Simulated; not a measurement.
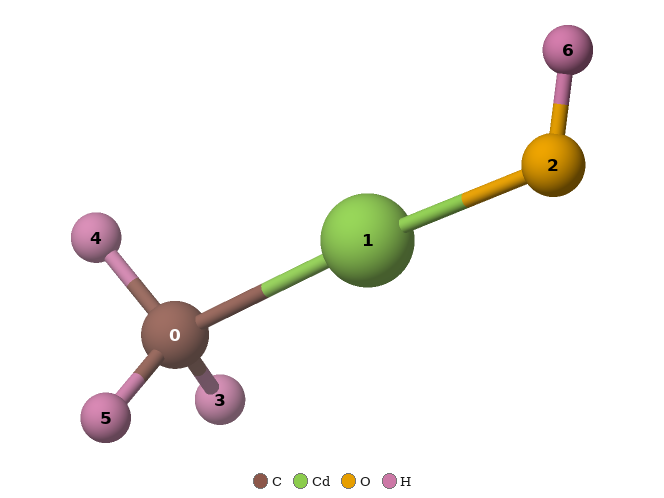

The picture shows the input geometry. Atoms are numbered from 0, in the order of the input.

Input:

```yaml
crystal:
  periodic: [false, false, false]
  atoms:
    - {symbol: C, position_ang: [-1.132059, 0.697022, -0.306134]}
    - {symbol: Cd, position_ang: [0.538182, -0.411320, 0.269851]}
    - {symbol: O, position_ang: [2.056000, -1.497105, 0.916139]}
    - {symbol: H, position_ang: [-1.939282, 0.027951, -0.605454]}
    - {symbol: H, position_ang: [-0.877911, 1.343347, -1.146760]}
    - {symbol: H, position_ang: [-1.472900, 1.315581, 0.524674]}
    - {symbol: H, position_ang: [2.827979, -1.475486, 0.347684]}
basis:
  gaussian: {orbitals: def2-SVP}
hamiltonian: {xc: {name: PBE}, dispersion: d3bjatm}
md: {timestep: 0.5 fs, n_steps: 30, ensemble: nvt_langevin, temperature: 300, initial_velocities: maxwell_boltzmann, friction: 0.01, seed: 382}
```

Command:

```sh
dft run in.yaml --threads 4 --pin off --events-out ev --progress --plain --max-ram 10444MiB
```

What the program printed (its end):

```
mean field -7706.96406930 eV, -283.2257055791 hartree, gradient 1.8e-5 eV, S^2 0.000000; 1 other end points of the search recorded, 0 dependent functions left out
the calculation of the forces begins
reference -7706.96411074 eV, -283.2257071020 hartree; 19, 19 occupied and 60, 60 virtual orbitals, 841 factors
md step    30: t =    15.00 fs  T =   182.9 K  F+E_penalty+E_count = -7707.06306098 eV  E_kin = 0.165508 eV  (27 SCF iters)
Total energy: -7707.06310242 eV, -283.2293449790 hartree
Atom 0 at    -1.195177     0.636165    -0.295040 Å, force     0.136456    -0.055861    -0.040083 eV/Å
Atom 1 at     0.550137    -0.409794     0.268517 Å, force    -1.591862     0.894678    -0.325581 eV/Å
Atom 2 at     2.054082    -1.413738     0.923872 Å, force     1.374384    -0.609941    -0.102428 eV/Å
Atom 3 at    -1.901590    -0.088447    -0.744465 Å, force    -0.121753    -0.066833     0.191738 eV/Å
Atom 4 at    -0.946642     1.349539    -1.116036 Å, force    -0.073693     0.127364     0.467454 eV/Å
Atom 5 at    -1.647462     1.117333     0.615341 Å, force     0.193990    -0.062539    -0.640595 eV/Å
Atom 6 at     2.670807    -1.387865     0.155683 Å, force     0.082479    -0.226867     0.449495 eV/Å
Dipole moment:    -0.087153     0.174496    -0.332530 e Å
```

The run converged.

Time and hardware: the run behind this (7 atoms in its input) took 19 s on 4 threads of Arm Neoverse V2. The host was shared, so the time is rough. The program was a development build.
